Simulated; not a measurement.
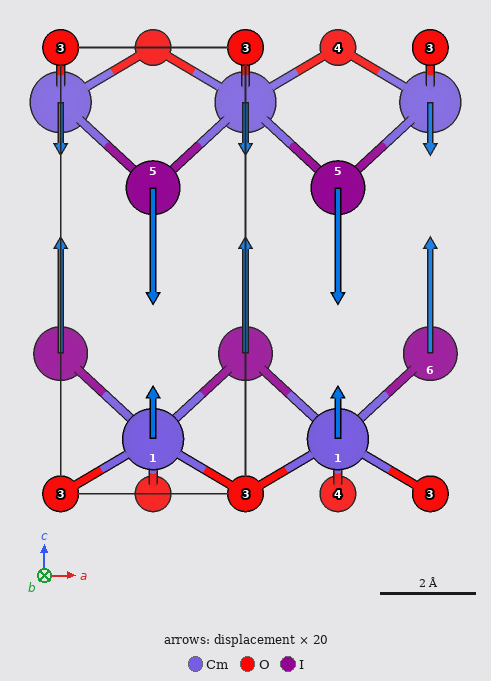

A relaxation of solid CmIO (built on the PbFCl type) (coarse preliminary run). The starting structure is drawn; blue arrows show the displacements (the part carried along by the change of the cell is left out), 20 times their true length.

A ball-and-stick model of the cell of the calculation, repeated 2 × 1 × 1 with one cell outlined, seen along the b axis.

Case: volume 23.974 Å^3/atom.

Computed with DFT PBEsol, scalar-relativistic, plane waves, PAW. (plane-wave cutoff 420 eV; k-point mesh 4 × 4 × 4; occupations gaussian; smearing width 0.05 eV; collinear spin; cell relaxed at fixed volume; force threshold 0.04 eV/Å; at most 40 steps)

> Which element moves most?

Iodine: up to 0.12 Å, against 0.06 Å for curium.

> What did the optimiser do to the structure, and how much energy did it gain?

The largest moves relative to the cell, 0.12 Å, are those of I atoms. Largest moves by element: I 0.12 Å, Cm 0.06 Å. O stays in place. The drawn cell changes at constant volume: a = b 3.906 → 3.963 Å (+1.5 %), c 9.430 → 9.158 Å (−2.9 %). Among the contacts that change: Cm–I 3.301 → 3.343 Å, Cm–O 2.268 → 2.305 Å. The space group stays P4/nmm (No. 129). Over 2 accepted moves (3 points after the start) the energy falls by 14.5 meV per atom. The largest force component goes from 0.73 to 0.039 eV/Å. Pressure: 4.02 GPa at the start and 0.26 GPa at the end. The SCF was repeated once at an unchanged geometry on a basis and grid sized afresh for the cell, which shifted the energy by 0.3 meV per atom at most. The run may lie on a higher electronic state than the lowest, so the end point isn't shown to be the ground-state structure. The run took roughly 2.7 core-minutes on a shared host.
